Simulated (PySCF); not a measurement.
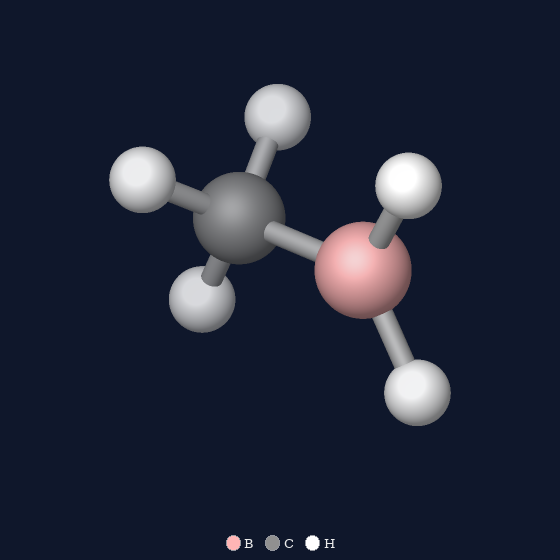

The molecule: CH₅B, SMILES BC.

Vertical TDDFT excitations, PBE0/def2-TZVP with PySCF, at a PBE0-D3(BJ)/def2-SVP geometry (no frequency check), gas phase.

> What does its absorption spectrum look like?

The lowest singlet lies at 5.72 eV (217 nm, f = 0.000); the brightest of the first 10 is S4 at 8.78 eV (141 nm), f = 0.109, mainly HOMO−2 → LUMO (97 %) (S3 lies within 0.06 eV, too close to order). No singlet lies below 3.1 eV (beyond 400 nm), so at this level no vertical transition falls in the visible.


```
state  E (eV)  λ (nm)      f          main character
   S1    5.72     217  0.000      HOMO → LUMO (99 %)
   S2    6.19     200  0.001    HOMO−1 → LUMO (99 %)
   S3    8.74     142  0.003    HOMO−3 → LUMO (99 %)
   S4    8.78     141  0.109    HOMO−2 → LUMO (97 %)
   S5    8.87     140  0.003    HOMO → LUMO+1 (99 %)
   S6    9.39     132  0.062  HOMO−1 → LUMO+1 (99 %)
   S7   10.13     122  0.066    HOMO → LUMO+2 (79 %)
   S8   10.28     121  0.050    HOMO → LUMO+3 (77 %)
   S9   10.49     118  0.007    HOMO → LUMO+4 (99 %)
  S10   10.60     117  0.085  HOMO−1 → LUMO+2 (78 %)
```

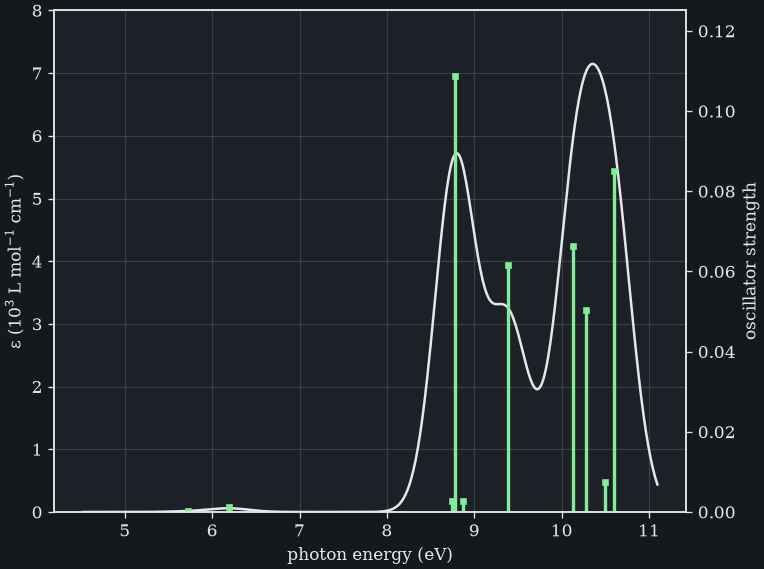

Only the first 10 singlet excitations are included; each is broadened by a Gaussian of 1/e half-width 0.33 eV. Sticks give oscillator strengths (right axis).

Known limits of this run: states above the negative HOMO energy depend on the basis; core orbitals are frozen in the response; def2-TZVP has no diffuse functions, so states with Rydberg character are missing or too high.

The TDDFT PBE0/def2-TZVP run behind this (7 atoms in its input) took 2.5 s on one thread of Arm Neoverse V2, with a peak memory of 0.38 GiB. The host was shared with other jobs, which can slow a run.
